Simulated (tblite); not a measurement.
Run report: C₅H₇FO, molecular dynamics

C₅H₇FO, computed with GFN2-xTB Langevin dynamics, gas phase (tblite 0.8.0).

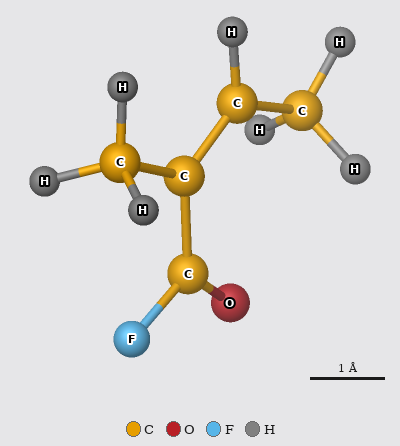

Figure 1. The input geometry (ball-and-stick view, seen at an oblique angle). Bond lengths as drawn: C–C 1.34 to 1.50 Å, C–F 1.37 Å, C–H 1.08 to 1.09 Å and C–O 1.19 Å.

### Input file
```
{"job": {"kind": "md", "xc": "GFN2-xTB", "basis": "xTB", "temperature": 300, "steps": 2000, "every": 50}, "charge": 0, "multiplicity": 1}
C      1.996928    -0.338797    -0.292960
C      0.577965    -0.759979    -0.183933
C     -0.469878     0.043890     0.062431
C     -1.877239    -0.463462     0.160812
C     -0.263660     1.475498     0.242983
O      0.737222     2.114672     0.244224
F     -1.450814     2.138070     0.437910
H      2.632520    -1.176820    -0.563745
H      2.107025     0.454886    -1.030852
H      2.340289     0.080187     0.652917
H      0.378624    -1.816120    -0.313886
H     -2.504845     0.009876    -0.592993
H     -2.299213    -0.222350     1.135513
H     -1.905602    -1.540023     0.019413
```

The first line tells a small driver script what to run in tblite; the rest is the geometry in Å.

Machine: 1 CPU thread, shared host.

Launch command:
```bash
OMP_NUM_THREADS=1 python <driver script> task.json out
```

### The program's output
```
t/fs     T/K      E/eV
    0.0   232.4   -627.31872
   25.0   198.1   -627.06676
   50.0   228.7   -626.98081
   75.0   221.7   -626.96742
  100.0   270.5   -626.82564
  125.0   271.4   -626.92481
  150.0   331.3   -626.89458
  175.0   304.5   -626.92618
  200.0   322.4   -626.96447
  225.0   252.2   -626.85320
  250.0   236.6   -626.80099
  275.0   310.5   -626.78081
  300.0   205.1   -626.76336
  325.0   249.5   -626.74015
  350.0   338.1   -626.82340
  375.0   372.6   -626.76472
  400.0   299.8   -626.59758
  425.0   319.0   -626.37584
  450.0   385.6   -626.60944
  475.0   411.5   -626.28761
  500.0   460.0   -626.40629
  525.0   481.2   -626.69196
  550.0   400.2   -626.51186
  575.0   460.3   -626.69050
  600.0   457.3   -626.77325
  625.0   300.6   -626.58218
  650.0   360.0   -626.73162
  675.0   206.7   -626.44719
  700.0   289.1   -626.59549
  725.0   310.4   -626.63892
  750.0   367.7   -626.68192
  775.0   286.4   -626.61503
  800.0   344.2   -626.71790
  825.0   282.5   -626.68513
  850.0   177.1   -626.58951
  875.0   314.0   -626.84764
  900.0   401.9   -626.74950
  925.0   371.3   -626.80052
  950.0   348.3   -626.63032
  975.0   348.8   -626.67413
 1000.0   334.6   -626.76607
```

### Trajectory as extended XYZ (Å, eV, eV/Å), 7 of the 41 frames kept, from step=0 to step=40
```
14
Properties=species:S:1:pos:R:3:forces:R:3 step=0 time_fs=0.0 energy=-627.31872 temperature=232.4
C     1.9969   -0.3388   -0.2930    0.0010   0.0020  -0.0010
C     0.5780   -0.7600   -0.1839   -0.0002  -0.0017   0.0054
C    -0.4699    0.0439    0.0624    0.0012  -0.0021  -0.0032
C    -1.8772   -0.4635    0.1608    0.0022  -0.0004  -0.0018
C    -0.2637    1.4755    0.2430    0.0009  -0.0020   0.0031
O     0.7372    2.1147    0.2442    0.0041  -0.0021  -0.0049
F    -1.4508    2.1381    0.4379   -0.0061   0.0017   0.0044
H     2.6325   -1.1768   -0.5637    0.0012   0.0019   0.0001
H     2.1070    0.4549   -1.0309    0.0010   0.0025  -0.0006
H     2.3403    0.0802    0.6529    0.0003   0.0003  -0.0017
H     0.3786   -1.8161   -0.3139   -0.0051  -0.0020   0.0033
H    -2.5048    0.0099   -0.5930    0.0006   0.0026  -0.0015
H    -2.2992   -0.2224    1.1355    0.0003   0.0004  -0.0010
H    -1.9056   -1.5400    0.0194   -0.0015  -0.0012  -0.0007
14
Properties=species:S:1:pos:R:3:forces:R:3 step=7 time_fs=175.0 energy=-626.92618 temperature=304.5
C     1.9047   -0.2467   -0.8187   -0.1543  -1.7983   0.9178
C     0.4682   -0.6292   -0.6134    0.0833   0.5383  -0.0462
C    -0.5145    0.1279   -0.0591   -0.7295  -2.1641  -0.4089
C    -1.9370   -0.4661   -0.0875    1.0625   1.9872   0.1255
C    -0.2331    1.3632    0.5924   -0.2330   1.3401  -0.4214
O     0.7994    1.7632    0.9987    0.5022   0.2563   0.5086
F    -1.2962    2.2897    0.6029    0.2016  -0.8767   0.0618
H     2.5024   -1.1949   -0.9190   -0.4207   1.0934  -0.0269
H     2.0048    0.3719   -1.6586    0.0746   0.4536  -1.5667
H     2.2976    0.3685   -0.0374    0.1341   0.0231   0.8134
H     0.2050   -1.5894   -1.0743   -0.0361   0.4771   0.2482
H    -2.5280    0.1341   -0.7530   -0.3893   0.4516  -0.3787
H    -2.4302   -0.4198    0.8696    0.1012  -0.3046   0.3027
H    -1.8498   -1.4119   -0.5237   -0.1968  -1.4771  -0.1294
14
Properties=species:S:1:pos:R:3:forces:R:3 step=13 time_fs=325.0 energy=-626.74015 temperature=249.5
C     1.6275   -0.7333   -0.9426    2.7560   0.6713   1.4176
C     0.2269   -0.6781   -0.7104   -1.4291  -0.6594  -0.0456
C    -0.5569    0.2613   -0.2250   -2.0346   1.4956   2.4233
C    -2.0755    0.1270   -0.0807    0.4580   0.6888   0.1847
C    -0.0878    1.3878    0.6323   -0.8765  -0.8324  -2.4516
O     1.0147    1.4972    0.9968    1.6281   0.9260   1.3522
F    -1.0353    2.3562    0.8331    0.3480  -0.2583   0.2820
H     1.8715   -0.3160   -1.8713    0.1881   1.0018  -1.5778
H     2.3041   -0.1918   -0.2090   -1.0579  -0.5309  -0.5208
H     1.9820   -1.7296   -1.0486    0.1853  -1.0641   0.3260
H    -0.3110   -1.5378   -1.0625   -0.2106  -0.4087  -0.4351
H    -2.5459    0.9856   -0.5926    0.0735  -0.4747   0.3171
H    -2.4144    0.1042    0.9798    0.4452   0.2479  -0.6746
H    -2.3824   -0.7860   -0.5163   -0.4735  -0.8030  -0.5973
14
Properties=species:S:1:pos:R:3:forces:R:3 step=20 time_fs=500.0 energy=-626.40629 temperature=460.0
C     1.2459   -0.8400   -1.2216    1.9745  -1.6390  -0.0740
C    -0.0766   -0.2909   -1.1723   -0.5972   1.0353   0.6530
C    -0.7381    0.3487   -0.1991   -0.8683   1.9852   1.3419
C    -2.2131    0.7768   -0.1905    1.4949   1.7337   0.3365
C     0.0572    1.1445    0.7433    1.1964  -1.2855   0.2500
O     1.2423    1.0404    0.8937   -0.2070   0.2371   0.0967
F    -0.5801    2.0962    1.4676   -0.3762  -0.0127  -0.1636
H     1.3529   -1.5340   -2.1062   -0.1480   0.5859   1.0093
H     2.1804   -0.2694   -1.1820   -0.5908   0.9374  -0.4535
H     1.4158   -1.3579   -0.2713   -0.2493  -0.5931  -0.1175
H    -0.6612   -0.3695   -2.0175   -1.1493  -0.9488  -1.8439
H    -2.2415    1.7504   -0.6837    0.1595   0.3853  -0.2121
H    -2.5849    1.0566    0.8156    0.2249  -0.9769  -0.4804
H    -2.8594    0.2158   -0.7854   -0.8643  -1.4437  -0.3424
14
Properties=species:S:1:pos:R:3:forces:R:3 step=27 time_fs=675.0 energy=-626.44719 temperature=206.7
C     1.1860   -0.8809   -1.1000   -0.9687  -0.6548   0.5556
C    -0.2369   -0.4312   -1.1237   -0.9067  -0.7176   0.0637
C    -0.8171    0.4335   -0.3110    1.5702   3.1584   2.1331
C    -2.2211    1.0916   -0.2346    1.5556  -0.9004   1.5597
C     0.1690    1.1359    0.6681   -0.0207  -0.9660  -0.8599
O     1.3649    1.1534    0.7833   -1.2513  -0.2969  -0.5531
F    -0.5321    1.8427    1.5549   -0.4595   0.7050   0.8390
H     1.2630   -1.8201   -1.6921    0.4348   0.9588   0.4888
H     1.6812   -0.0129   -1.4425    1.0639   0.4540  -1.1929
H     1.6188   -0.9344   -0.0790   -0.5920  -0.6296  -0.4856
H    -0.9651   -0.8491   -1.7908    0.2411  -0.6676  -0.7277
H    -2.0970    2.2230   -0.2002   -0.4547  -1.5932  -0.5615
H    -2.5461    0.7895    0.8302   -0.1612   0.4538  -1.6988
H    -2.8313    0.6325   -1.0197   -0.0509   0.6961   0.4397
14
Properties=species:S:1:pos:R:3:forces:R:3 step=33 time_fs=825.0 energy=-626.68513 temperature=282.5
C     1.1479   -0.7719   -1.2205    0.1622   0.6898   0.4057
C    -0.2369   -0.2725   -1.2328   -0.1628   0.1660  -0.5724
C    -0.7352    0.5884   -0.3445    1.5021   0.6769   0.4025
C    -2.0898    1.0714   -0.2932   -0.6009   0.4286  -1.5386
C     0.1204    1.1453    0.6869    0.6907  -0.8703   0.9527
O     1.2938    0.9627    0.7701   -0.2959   0.8459   0.6851
F    -0.5656    1.7434    1.8066    0.7061  -0.4613  -1.4709
H     1.4306   -1.4248   -1.9882   -0.1760  -0.9558  -1.4179
H     1.9048    0.0354   -1.2580   -0.5031  -0.4029   0.6368
H     1.1326   -1.3642   -0.3186    0.9282   0.0563   0.6053
H    -0.9461   -0.6620   -1.9468    0.0611  -0.1618  -0.2254
H    -2.1025    2.1489   -0.3262   -0.3114   0.2700   0.0642
H    -2.4719    0.6893    0.5815   -1.3521  -0.3353   2.1830
H    -2.6372    0.6332   -1.0980   -0.6482   0.0539  -0.7102
14
Properties=species:S:1:pos:R:3:forces:R:3 step=40 time_fs=1000.0 energy=-626.76607 temperature=334.6
C     1.2079   -0.6512   -1.2933   -0.9288   0.2489   1.3766
C    -0.3053   -0.3267   -1.2154    1.8021   0.2909  -0.3244
C    -0.7889    0.5388   -0.3164    0.0766   0.8225   0.9331
C    -2.2823    0.8493   -0.2179    0.6386  -1.6719  -0.5703
C     0.1376    1.1577    0.6835    1.8452  -0.5432   0.1421
O     1.3480    1.1483    0.7955   -1.5280  -0.2518  -1.0083
F    -0.4332    1.7316    1.7537   -1.4424   0.3630   0.1721
H     1.3045   -1.4030   -0.4605    0.3659   0.5478  -0.8369
H     1.6241   -1.0487   -2.2072   -0.5923  -0.2030  -0.2072
H     1.8339    0.2355   -1.0136   -0.7566  -0.8263  -0.2427
H    -1.0302   -0.7832   -1.8740    0.3421  -0.2216  -0.1758
H    -2.5836    1.6542   -0.8513    0.0976   0.8538  -0.0235
H    -2.5770    0.9598    0.8016   -0.1766   0.4235   0.5090
H    -2.8377   -0.0159   -0.6260    0.2564   0.1673   0.2563
```

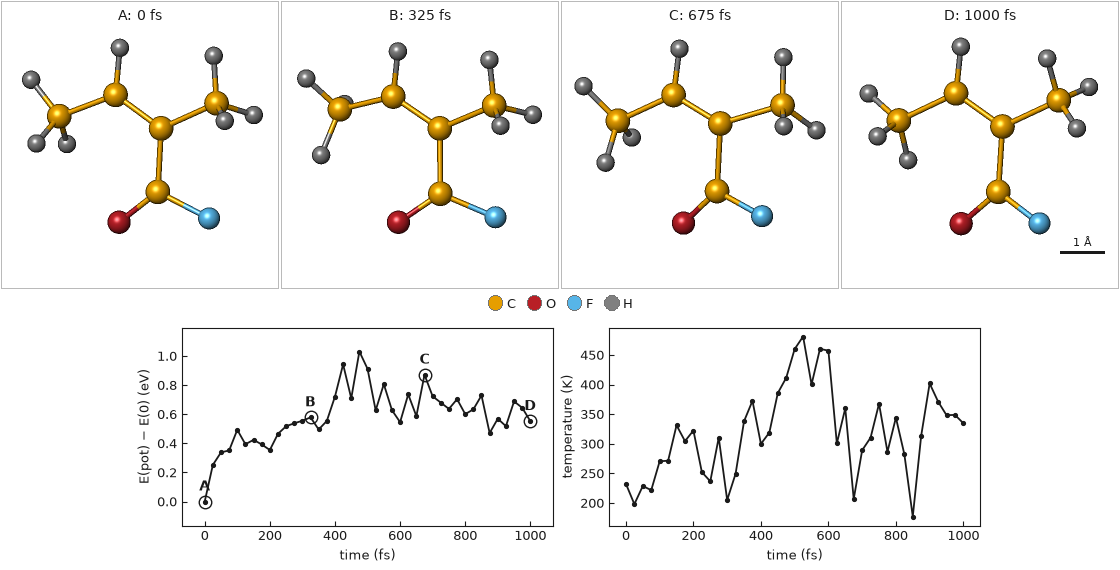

Figure 2. Frames of the molecular dynamics (ball-and-stick, seen at an oblique angle) above the curves, on which the letters mark them. The trajectory kept here has 41 frames over 1000 fs. The temperature starts at 232 K, ranges from 177 to 481 K and averages 348 K over the second half. The potential energy ends 0.553 eV above its first value. After an unweighted best fit of the last frame on the first, the root-mean-square displacement is 0.75 Å, and H10 has moved furthest (1.55 Å).

### Summary

```json
{"quantity": "outcome", "value": "finished"}
{"quantity": "mean temperature over the second half", "value": "348 K"}
{"quantity": "trajectory", "value": "41 frames kept, 1000 fs"}
{"quantity": "wall time", "value": "30 s"}
{"quantity": "peak memory", "value": "0.19 GiB"}
```
